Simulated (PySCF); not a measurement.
Run report: TiCl$_{4}$, polarizability calculation

TiCl$_{4}$, computed with BP86/6-31G*, RKS (PySCF 2.14.0).

The run did not end well. The geometry comes from this level: PBE0-D4/def2-TZVP.

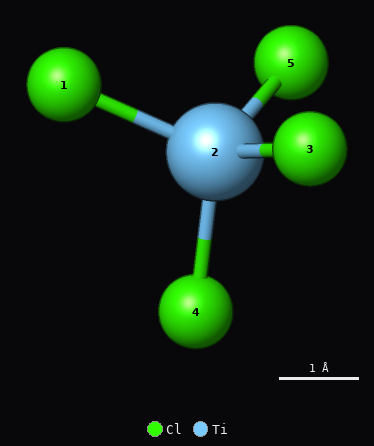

The structure as given in the input (ball-and-stick view, seen at a tilt; atoms are numbered from 1 in the order of the input). Sticks mark near contacts. Bond lengths as drawn: Cl–Ti 2.16 Å.

Input (calc.py):
```python
import numpy
from pyscf import gto, dft
from pyscf.prop.polarizability import rks

molecule = gto.M(
    atom='''
Cl      -1.024380      -0.069130       1.902540
Ti       0.000000       0.000000       0.000000
Cl       1.750310      -1.266570       0.077530
Cl      -1.326110      -0.697940      -1.558240
Cl       0.600180       2.033630      -0.421830
''',
    max_memory=1860,
    charge=0,
    verbose=3,
    basis='6-31g*',
)

myscf = dft.RKS(molecule, xc='bp86')
myscf.conv_tol = 1e-10
myscf.grids.level = 5
myscf.kernel()
if not myscf.converged:
    myscf = myscf.newton().run(myscf.mo_coeff, myscf.mo_occ)

energy = myscf.e_tot
print('Final energy', energy)
pol = rks.Polarizability(myscf)
alpha = pol.polarizability()
print('isotropic polarizability %.4f bohr^3' % (numpy.trace(alpha) / 3))
alpha_w = pol.polarizability_with_freq(freq=0.0774)
```

Run on 1 thread of Intel Xeon (Sapphire Rapids), 64 GiB of memory available, shared host.

Command:
```bash
OMP_NUM_THREADS=1 python calc.py
```

The program's output:
```
converged SCF energy = -2690.69012566814
Final energy -2690.6901256681435
isotropic polarizability 79.2917 bohr^3
```

What the run reported:

```json
{"quantity": "outcome", "value": "stopped at the time limit"}
{"quantity": "basis functions", "value": "106"}
{"quantity": "wall time", "value": "15 min"}
{"quantity": "peak memory", "value": "0.63 GiB"}
```

What went wrong:

The run was cut off by its time limit, so the output is incomplete.
